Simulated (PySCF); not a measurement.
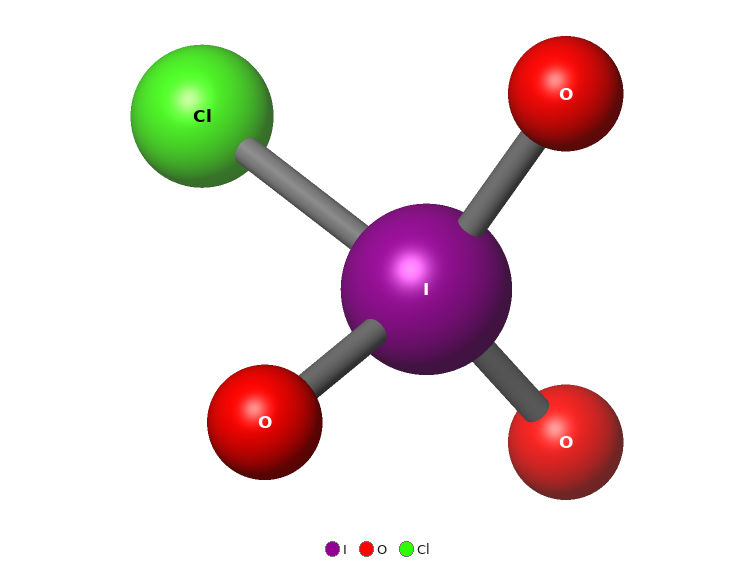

Computed geometry: B3LYP/def2-SVP with core potentials optimisation. Method: RKS-based B3LYP, I def2-SVP with ECP28, O def2-SVP, Cl def2-SVP; scalar-relativistic core potentials; density fitting (PySCF 2.14.0).

What does the calculation give?

The species is IClO3.
- dipole moment: 1.02 D
- HOMO energy (Kohn–Sham orbital): −9.51 eV
- LUMO energy (Kohn–Sham orbital): −5.39 eV
- HOMO–LUMO gap: 4.12 eV
- mean static polarisability: 50.6 bohr³

Timing: the PySCF run behind this (5 atoms in its input) took 21 s (wall time) on 4 threads (processor not recorded).
